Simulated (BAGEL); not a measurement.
**[C2CuN2]− ([Cu(CN)2]-) at HF/3-21G (density fitting with qzvpp-jkfit)**

Aim: the vertical ionisation energy of [C2CuN2]− ([Cu(CN)2]-) at HF/3-21G (density fitting with qzvpp-jkfit), from 2 runs. 

Program for the calculation: BAGEL 1.2.2.

### 1 Starting point

[C2CuN2]− has 5 atoms, charge -1, and is taken as a singlet. SMILES: `N#[C][Cu-][C]#N`. Geometry: a GFN2-xTB relaxation, a rough one for these elements and not checked as a minimum.

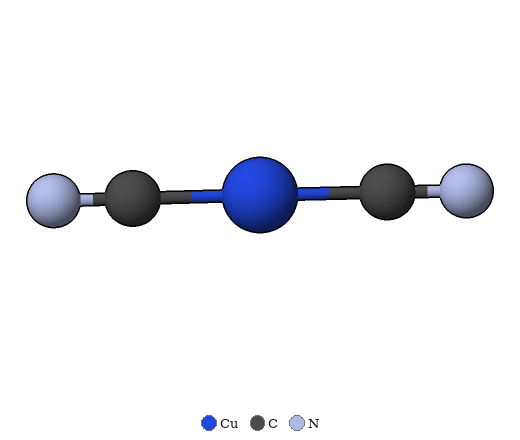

Viewed from a chosen angle; copper blue, carbon dark grey, nitrogen light blue.

### 2 The energy at HF/3-21G (density fitting with qzvpp-jkfit)

input.json

```json
{ "bagel": [

{
  "title": "molecule",
  "basis": "3-21g.json",
  "df_basis": "qzvpp-jkfit",
  "angstrom": "true",
  "geometry": [
    { "atom": "Cu", "xyz": [    0.005520,    0.005700,   -0.000390 ] },
    { "atom": "C", "xyz": [    0.005960,    0.010730,    1.869250 ] },
    { "atom": "N", "xyz": [   -0.006440,    0.012090,    3.030000 ] },
    { "atom": "C", "xyz": [   -0.000160,   -0.007840,   -1.869040 ] },
    { "atom": "N", "xyz": [   -0.004870,   -0.020700,   -3.029820 ] }
  ]
},
{
  "title": "hf",
  "charge": -1
},
{
  "title": "print",
  "file": "orbitals.molden",
  "orbitals": "true"
}

]}
```

The basis set 3-21G is read from a file made from the Basis Set Exchange's data (not shown).

The run is started by

```bash
$ BAGEL_NUM_THREADS=1 BAGEL input.json > input.out
```

What it wrote:

```text
* using 1 threads per process

  ===============================================================
  ===============================================================

  *** Geometry ***

  { "atom" : "Cu", "xyz" : [      0.010431,      0.010771,     -0.000737 ] },
  { "atom" : "C", "xyz" : [      0.011263,      0.020277,      3.532371 ] },
  { "atom" : "N", "xyz" : [     -0.012170,      0.022847,      5.725870 ] },
  { "atom" : "C", "xyz" : [     -0.000302,     -0.014815,     -3.531974 ] },
  { "atom" : "N", "xyz" : [     -0.009203,     -0.039117,     -5.725530 ] },

  Number of auxiliary basis functions:      568

  Since a DF basis is specified, we compute 2- and 3-index integrals:
    o Being stored without compression. Storage requirement is 0.018 GB

  Number of basis functions:       63
  Number of electrons      :       55

    * METHOD: MOLECULE                             0.27

  *** RHF ***

  === Nuclear Repulsion ===
   226.1677868084

      * DIIS with orbital gradients will be used.

  === RHF iteration (3-21g.json) ===
      0      -1814.04040662          0.03666148           0.09
      1      -1813.99054597          0.04448952           0.09
      2      -1814.42115233          0.00727356           0.09
      3      -1814.43795911          0.00293455           0.09
      4      -1814.44216989          0.00122740           0.09
      5      -1814.44364294          0.00043257           0.09
      6      -1814.44388131          0.00016359           0.09
      7      -1814.44391966          0.00007243           0.08
      8      -1814.44392241          0.00003242           0.09
      9      -1814.44392313          0.00000489           0.09
     10      -1814.44392316          0.00000167           0.09
     11      -1814.44392316          0.00000094           0.09
     12      -1814.44392316          0.00000016           0.09
     13      -1814.44392316          0.00000004           0.09
     14      -1814.44392316          0.00000002           0.09
     15      -1814.44392316          0.00000001           0.09
    * SCF iteration converged.

    * Permanent dipole moment:
           (   -0.010091,    -0.009749,     0.000597) a.u.

    * METHOD: HF                                   1.64

    * METHOD: PRINT                                0.01

  ===============================================================
```

Wall time 2.1 s (1 thread of Arm Neoverse V2, shared host); peak memory 0.11 GiB.

### 3 Doublet neutral C2CuN2, same level

calc.json

```json
{ "bagel" : [

{
  "title" : "molecule",
  "basis" : "3-21g.json",
  "df_basis" : "qzvpp-jkfit",
  "angstrom" : true,
  "geometry" : [
    { "atom" : "Cu", "xyz" : [    0.005520,    0.005700,   -0.000390 ] },
    { "atom" : "C", "xyz" : [    0.005960,    0.010730,    1.869250 ] },
    { "atom" : "N", "xyz" : [   -0.006440,    0.012090,    3.030000 ] },
    { "atom" : "C", "xyz" : [   -0.000160,   -0.007840,   -1.869040 ] },
    { "atom" : "N", "xyz" : [   -0.004870,   -0.020700,   -3.029820 ] }
  ]
},
{
  "title" : "uhf",
  "nopen" : 1
},
{
  "title" : "print",
  "file" : "orbitals.molden",
  "orbitals" : true
}

]}
```

The basis set 3-21G is read from a file made from the Basis Set Exchange's data (not shown).

The run is started by

```bash
$ BAGEL_NUM_THREADS=1 BAGEL calc.json > calc.out
```

What it wrote:

```text
* using 1 threads per process

  ===============================================================
  ===============================================================

  *** Geometry ***

  { "atom" : "Cu", "xyz" : [      0.010431,      0.010771,     -0.000737 ] },
  { "atom" : "C", "xyz" : [      0.011263,      0.020277,      3.532371 ] },
  { "atom" : "N", "xyz" : [     -0.012170,      0.022847,      5.725870 ] },
  { "atom" : "C", "xyz" : [     -0.000302,     -0.014815,     -3.531974 ] },
  { "atom" : "N", "xyz" : [     -0.009203,     -0.039117,     -5.725530 ] },

  Number of auxiliary basis functions:      568

  Since a DF basis is specified, we compute 2- and 3-index integrals:
    o Being stored without compression. Storage requirement is 0.018 GB

  Number of basis functions:       63
  Number of electrons      :       55

    * METHOD: MOLECULE                             0.25

  *** Open-shell HF ***

  === Nuclear Repulsion ===
   226.1677868084

      * DIIS with orbital gradients will be used.

  === UHF iteration (3-21g.json) ===
      0      -1813.82518801          0.06985716           0.17
      1      -1813.42971431          0.12586874           0.17
      2      -1813.03059325          0.14549818           0.17
      3      -1814.39899952          0.02683997           0.16
      4      -1814.44563154          0.01125176           0.17
      5      -1814.45462075          0.00127465           0.17
      6      -1814.45501251          0.00035526           0.16
      7      -1814.45505781          0.00015174           0.16
      8      -1814.45506849          0.00002923           0.17
      9      -1814.45507035          0.00001858           0.17
     10      -1814.45507232          0.00001033           0.17
     11      -1814.45507320          0.00000375           0.18
     12      -1814.45507406          0.00000100           0.18
     13      -1814.45507452          0.00000075           0.17
     14      -1814.45507482          0.00000061           0.16
     15      -1814.45507525          0.00000059           0.17
     16      -1814.45507575          0.00000058           0.17
     17      -1814.45507688          0.00000056           0.17
     18      -1814.45507841          0.00000054           0.17
     19      -1814.45508058          0.00000052           0.17
     20      -1814.45508165          0.00000050           0.17
     21      -1814.45508163          0.00000048           0.16
     22      -1814.45508135          0.00000062           0.17
     23      -1814.45508155          0.00000043           0.16
     24      -1814.45507941          0.00000059           0.17
     25      -1814.45507971          0.00000031           0.17
     26      -1814.45507926          0.00000028           0.18
     27      -1814.45507827          0.00000025           0.18
     28      -1814.45507798          0.00000024           0.18
     29      -1814.45507778          0.00000024           0.17
     30      -1814.45507800          0.00000024           0.17
     31      -1814.45507829          0.00000023           0.17
     32      -1814.45507950          0.00000022           0.17
     33      -1814.45508080          0.00000019           0.17
     34      -1814.45508186          0.00000017           0.16
     35      -1814.45508219          0.00000018           0.16
     36      -1814.45508282          0.00000034           0.17
     37      -1814.45508278          0.00000022           0.17
     38      -1814.45508279          0.00000010           0.16
     39      -1814.45508263          0.00000011           0.17
     40      -1814.45508266          0.00000006           0.17
     41      -1814.45508264          0.00000005           0.16
     42      -1814.45508268          0.00000004           0.16
     43      -1814.45508267          0.00000004           0.17
     44      -1814.45508267          0.00000004           0.17
     45      -1814.45508269          0.00000003           0.17
     46      -1814.45508270          0.00000003           0.17
     47      -1814.45508273          0.00000003           0.16
     48      -1814.45508278          0.00000003           0.16
     49      -1814.45508280          0.00000002           0.17
     50      -1814.45508281          0.00000002           0.17
     51      -1814.45508282          0.00000002           0.17
     52      -1814.45508282          0.00000002           0.17
     53      -1814.45508282          0.00000002           0.16
     54      -1814.45508283          0.00000001           0.16
     55      -1814.45508283          0.00000001           0.17
     56      -1814.45508283          0.00000001           0.18
     57      -1814.45508283          0.00000001           0.18
     58      -1814.45508283          0.00000001           0.17
    * SCF iteration converged.

    * S^2 (UHF) is 0.7524

    * Permanent dipole moment:
           (   -0.011720,    -0.013824,     0.001513) a.u.

    * METHOD: UHF                                 10.13

    * METHOD: PRINT                                0.01

  ===============================================================
```

Wall time 11 s (1 thread of Arm Neoverse V2, shared host); peak memory 0.11 GiB.

### 4 Outcome

Level: HF/3-21G (density fitting with qzvpp-jkfit).

```
                                                                quantity           value
                                         singlet [C2CuN2]−: total energy  -1814.44392 Eh
                                          singlet [C2CuN2]−: HOMO energy        -3.75 eV
                                          singlet [C2CuN2]−: LUMO energy         5.80 eV
singlet [C2CuN2]−: HOMO–LUMO gap (to an unbound level, set by the basis)         9.55 eV
                                    doublet neutral C2CuN2: total energy  -1814.45508 Eh
                                   doublet neutral C2CuN2: dipole moment          0.05 D
                                            doublet neutral C2CuN2: ⟨S²⟩           0.752
                     vertical ionisation energy (to the doublet neutral)       -0.304 eV
```

**Reading.** The species is unbound against losing an electron at this level, by 0.30 eV (−7.0 kcal/mol); missing correlation or diffuse functions can give that sign where the real anion is bound.
